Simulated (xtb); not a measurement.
## C₂H₈B₂ (charge −1): single-point calculation

System: C₂H₈B₂, charge −1, multiplicity 2, SMILES [BH2-]B(C)C.
Method: GFN2-xTB, ALPB solvent hexane (xtb 6.7.1).

The geometry comes from this level: GFN2-xTB.

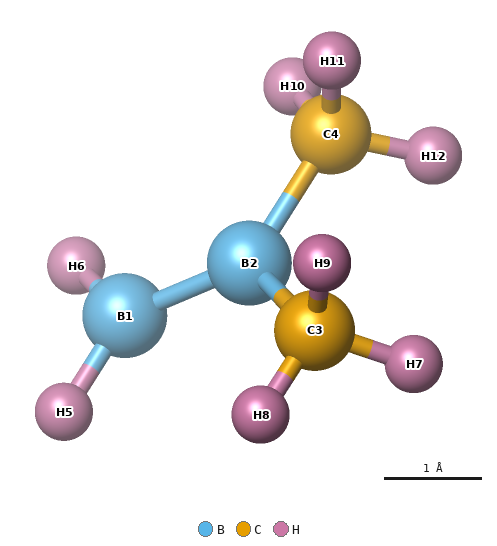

**Figure 1.** The structure (ball-and-stick view, seen at a tilt; atoms are numbered from 1 in the order of the input). Bond lengths as drawn: B–B 1.59 Å, B–C 1.63 Å, B–H 1.22 Å and C–H 1.09 to 1.10 Å.

**Results in brief**

```json
{"quantity": "outcome", "value": "converged"}
{"quantity": "electrons treated", "value": "23"}
{"quantity": "total energy", "value": "−10.981232 hartree"}
{"quantity": "dispersion energy", "value": "−0.006905 hartree"}
{"quantity": "solvation energy", "value": "−0.050307 hartree"}
{"quantity": "basis functions", "value": "24"}
{"quantity": "hardware", "value": "1 thread of Intel Xeon @ 2.90GHz (Ice Lake), 64 GiB of memory available, shared host"}
{"quantity": "peak memory", "value": "0.073 GiB"}
```

**Remarks**

The record of the run, not the program, notes: no spin polarisation: high-spin states lie too high.

**Input file (start.xyz)**
```
12

B     -0.572540     1.709330    -0.253030
B     -0.072920     0.220610    -0.032980
C      0.127800    -0.491380     1.424640
C      0.313060    -0.822780    -1.230530
H     -0.858720     2.487680     0.640830
H     -0.725610     2.240250    -1.340160
H     -0.537480    -1.355260     1.558870
H     -0.067670     0.183160     2.263430
H      1.146620    -0.877440     1.564470
H      0.173100    -0.401650    -2.230910
H      1.360680    -1.149960    -1.173380
H     -0.286320    -1.742560    -1.191240
```

Launched with:
```bash
xtb start.xyz --chrg -1 -u 1 --gfn 2 --alpb hexane > run.log 2> xtb.err
```

**Output**
```
* xtb version 6.7.1
   ID    Z sym.   atoms
    1    5 B      1, 2
    2    6 C      3, 4
    3    1 H      5-12

           -------------------------------------------------
          |                Calculation Setup                |
           -------------------------------------------------

          program call               : xtb start.xyz --chrg -1 -u 1 --gfn 2 --alpb hexane
          coordinate file            : start.xyz
          omp threads                :                     1

           -------------------------------------------------
          |                 G F N 2 - x T B                 |
           -------------------------------------------------

      * Hamiltonian:
        H0-scaling (s, p, d)           1.850000    2.230000    2.230000
        zeta-weighting                 0.500000
      * Dispersion:
        s8                             2.700000
        a1                             0.520000
        a2                             5.000000
        s9                             5.000000
      * Repulsion:
        kExp                           1.500000    1.000000
        rExp                           1.000000
      * Coulomb:
        alpha                          2.000000
        third order                    shell-resolved
        anisotropic                    true
        a3                             3.000000
        a5                             4.000000
        cn-shift                       1.200000
        cn-exp                         4.000000
        max-rad                        5.000000

      * Solvation model:               ALPB
        Solvent                        hexane
        Parameter file                 internal GFN2-xTB/ALPB
        Dielectric constant                1.8800E+00
        Reference state                gsolv [1 M gas/solution]
        Free energy shift                  4.8134E-03 Eh       3.0204E+00 kcal/mol
        Temperature                        2.9815E+02 K
        Density                            6.6000E-01 kg/L
        Solvent mass                       8.6180E+01 g/mol
        Interaction kernel             P16
        Born radius scaling (c1)           1.1040E+00
        Born radii integrator          GBOBC
        Born offset                        0.0000E+00 a0       0.0000E+00 AA
        H-bond correction              false
        Ion screening                  false
        Surface tension                    1.0000E-05 Eh       1.5569E+01 dyn/cm
        Grid points                               230 per atom

          ...................................................
          :                      SETUP                      :
          :.................................................:
          :  # basis functions                  24          :
          :  # atomic orbitals                  24          :
          :  # shells                           16          :
          :  # electrons                        23          :
          :  max. iterations                   250          :
          :  Hamiltonian                  GFN2-xTB          :
          :  restarted?                      false          :
          :  GBSA solvation                   true          :
          :  PC potential                    false          :
          :  electronic temp.          300.0000000     K    :
          :  accuracy                    1.0000000          :
          :  -> integral cutoff          0.2500000E+02      :
          :  -> integral neglect         0.1000000E-07      :
          :  -> SCF convergence          0.1000000E-05 Eh   :
          :  -> wf. convergence          0.1000000E-03 e    :
          :  Broyden damping             0.4000000          :
          :  net charge                         -1          :
          :  unpaired electrons                  1          :
          ...................................................

 iter      E             dE          RMSdq      gap      omega  full diag
   1    -10.9721649 -0.109722E+02  0.874E+00    3.85       0.0  T
   2    -11.0918519 -0.119687E+00  0.588E+00    3.98       1.0  T
   3    -11.0356492  0.562027E-01  0.308E+00    4.34       1.0  T
   4    -11.0658528 -0.302036E-01  0.230E+00    4.19       1.0  T
   5    -11.1220503 -0.561975E-01  0.464E-01    3.93       1.0  T
   6    -11.1229248 -0.874480E-03  0.164E-01    3.92       1.0  T
   7    -11.1230216 -0.968205E-04  0.448E-02    3.92       1.0  T
   8    -11.1230288 -0.724884E-05  0.259E-02    3.92       1.1  T
   9    -11.1230315 -0.265801E-05  0.158E-02    3.92       1.8  T
  10    -11.1230334 -0.193934E-05  0.166E-03    3.92      17.3  T
  11    -11.1230335 -0.131115E-07  0.607E-04    3.92      47.6  T
  12    -11.1230335 -0.128327E-08  0.759E-05    3.92     380.2  T

   *** convergence criteria satisfied after 12 iterations ***

         #    Occupation            Energy/Eh            Energy/eV
      -------------------------------------------------------------
         1        2.0000           -0.4555149             -12.3952
       ...           ...                  ...                  ...
         6        2.0000           -0.3422237              -9.3124
         7        2.0000           -0.3355613              -9.1311
         8        2.0000           -0.3138957              -8.5415
         9        2.0000           -0.2734967              -7.4422
        10        2.0000           -0.2535749              -6.9001
        11        2.0000           -0.2106745              -5.7327
        12        1.0000           -0.1240184              -3.3747 (HOMO)
        13                          0.0202109               0.5500 (LUMO)
        14                          0.2289172               6.2292
        15                          0.2558333               6.9616
        16                          0.2882169               7.8428
        17                          0.3130159               8.5176
       ...                                ...                  ...
        24                          0.7487521              20.3746
      -------------------------------------------------------------
                  HL-Gap            0.1442292 Eh            3.9247 eV
             Fermi-level           -0.1096251 Eh           -2.9831 eV

 SCC (total)                   0 d,  0 h,  0 min,  0.004 sec
 SCC setup                      ...        0 min,  0.000 sec (  5.886%)
 Dispersion                     ...        0 min,  0.000 sec (  0.933%)
 classical contributions        ...        0 min,  0.000 sec (  0.269%)
 integral evaluation            ...        0 min,  0.000 sec ( 11.932%)
 iterations                     ...        0 min,  0.002 sec ( 49.119%)
 molecular gradient             ...        0 min,  0.001 sec ( 28.680%)
 printout                       ...        0 min,  0.000 sec (  2.981%)

         :::::::::::::::::::::::::::::::::::::::::::::::::::::
         ::                     SUMMARY                     ::
         :::::::::::::::::::::::::::::::::::::::::::::::::::::
         :: total energy             -10.981231906154 Eh    ::
         :: total w/o Gsasa/hb       -10.975739257258 Eh    ::
         :: gradient norm              0.002612577576 Eh/a0 ::
         :: HOMO-LUMO gap              3.924677533515 eV    ::
         ::.................................................::
         :: SCC energy               -11.123024742168 Eh    ::
         :: -> isotropic ES            0.158237200027 Eh    ::
         :: -> anisotropic ES          0.023902481482 Eh    ::
         :: -> anisotropic XC          0.003190979561 Eh    ::
         :: -> dispersion             -0.006904703831 Eh    ::
         :: -> Gsolv                  -0.050306794606 Eh    ::
         ::    -> Gelec               -0.044814145709 Eh    ::
         ::    -> Gsasa               -0.010306004716 Eh    ::
         ::    -> Ghb                  0.000000000000 Eh    ::
         ::    -> Gshift               0.004813355820 Eh    ::
         :: repulsion energy           0.141792836014 Eh    ::
         :: add. restraining           0.000000000000 Eh    ::
         :: total charge              -1.000000000000 e     ::
         :::::::::::::::::::::::::::::::::::::::::::::::::::::

           -------------------------------------------------
          |                Property Printout                |
           -------------------------------------------------

    * Orbital Energies and Occupations

         #    Occupation            Energy/Eh            Energy/eV
      -------------------------------------------------------------
         1        2.0000           -0.4555149             -12.3952
         2        2.0000           -0.4515577             -12.2875
         3        2.0000           -0.3549239              -9.6580
         4        2.0000           -0.3542341              -9.6392
         5        2.0000           -0.3427239              -9.3260
         6        2.0000           -0.3422237              -9.3124
         7        2.0000           -0.3355613              -9.1311
         8        2.0000           -0.3138957              -8.5415
         9        2.0000           -0.2734967              -7.4422
        10        2.0000           -0.2535749              -6.9001
        11        2.0000           -0.2106745              -5.7327
        12        1.0000           -0.1240184              -3.3747 (HOMO)
        13                          0.0202109               0.5500 (LUMO)
        14                          0.2289172               6.2292
        15                          0.2558333               6.9616
        16                          0.2882169               7.8428
        17                          0.3130159               8.5176
        18                          0.3144148               8.5557
        19                          0.3232153               8.7951
        20                          0.3373866               9.1808
        21                          0.3958037              10.7704
        22                          0.4697010              12.7812
        23                          0.5208409              14.1728
        24                          0.7487521              20.3746
      -------------------------------------------------------------
                  HL-Gap            0.1442292 Eh            3.9247 eV
             Fermi-level           -0.1096251 Eh           -2.9831 eV

     #   Z          covCN         q      C6AA      α(0)
     1   5 B        2.804     0.083    20.053     7.483
     2   5 B        2.752     0.060    20.496     7.577
     3   6 C        3.660    -0.162    23.961     7.024
     4   6 C        3.660    -0.162    23.960     7.023
     5   1 H        0.916    -0.275    18.675     6.759
     6   1 H        0.915    -0.275    18.688     6.761
     7   1 H        0.923    -0.046     3.984     3.122
     8   1 H        0.924    -0.043     3.933     3.101
     9   1 H        0.923    -0.046     3.992     3.125
    10   1 H        0.924    -0.043     3.935     3.102
    11   1 H        0.923    -0.046     3.990     3.124
    12   1 H        0.923    -0.046     3.987     3.123

 Mol. C6AA /au·bohr⁶  :       1546.853187
 Mol. C8AA /au·bohr⁸  :      32672.488817
 Mol. α(0) /au        :         61.323663

Wiberg/Mayer (AO) data.
largest (>0.10) Wiberg bond orders for each atom

 ---------------------------------------------------------------------------
     #   Z sym  total        # sym  WBO       # sym  WBO       # sym  WBO
 ---------------------------------------------------------------------------
     1   5 B    3.337 --     2 B    1.471     5 H    0.914     6 H    0.914
     2   5 B    3.352 --     1 B    1.471     4 C    0.923     3 C    0.923
     3   6 C    3.896 --     8 H    0.991     9 H    0.982     7 H    0.981
                             2 B    0.923
     4   6 C    3.896 --    10 H    0.991    12 H    0.982    11 H    0.982
                             2 B    0.923
     5   1 H    0.924 --     1 B    0.914
     6   1 H    0.924 --     1 B    0.914
     7   1 H    0.998 --     3 C    0.981
     8   1 H    0.998 --     3 C    0.991
     9   1 H    0.998 --     3 C    0.982
    10   1 H    0.998 --     4 C    0.991
    11   1 H    0.998 --     4 C    0.982
    12   1 H    0.998 --     4 C    0.982
 ---------------------------------------------------------------------------

Topologies differ in total number of bonds
Writing topology from bond orders to xtbtopo.mol

molecular dipole:
                 x           y           z       tot (Debye)
 q only:        0.436      -1.302       0.193
   full:        0.548      -1.642       0.244       4.444
molecular quadrupole (traceless):
                xx          xy          yy          xz          yz          zz
 q only:        7.630       5.731      -7.425      -0.184       1.320      -0.205
  q+dip:        5.235       4.250      -5.947      -0.239       1.141       0.712
   full:        6.758       5.267      -7.092      -0.236       1.310       0.334

           -------------------------------------------------
          | TOTAL ENERGY              -10.981231906154 Eh   |
          | GRADIENT NORM               0.002612577576 Eh/α |
          | HOMO-LUMO GAP               3.924677533515 eV   |
           -------------------------------------------------

------------------------------------------------------------------------
------------------------------------------------------------------------
 total:
 *  cpu-time:     0 d,  0 h,  0 min,  0.012 sec
 * ratio c/w:     1.000 speedup
 SCF:
 *  cpu-time:     0 d,  0 h,  0 min,  0.004 sec
 * ratio c/w:     1.000 speedup
```

**Standard error**
```
normal termination of xtb
```

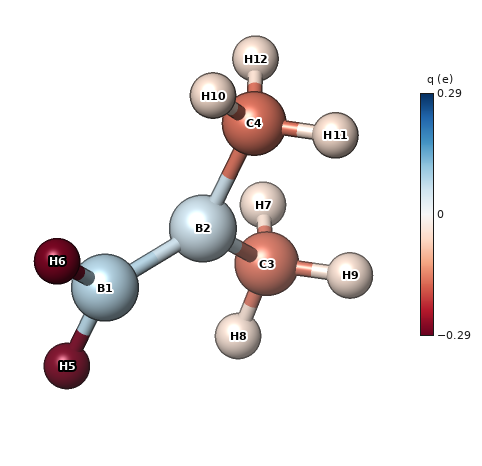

**Figure 2.** Mulliken charges, as the colour of each atom (ball-and-stick view, seen at a tilt; atoms are numbered from 1 in the order of the input). By element: B +0.06 to +0.08, C −0.16 and H −0.28 to −0.04 e.
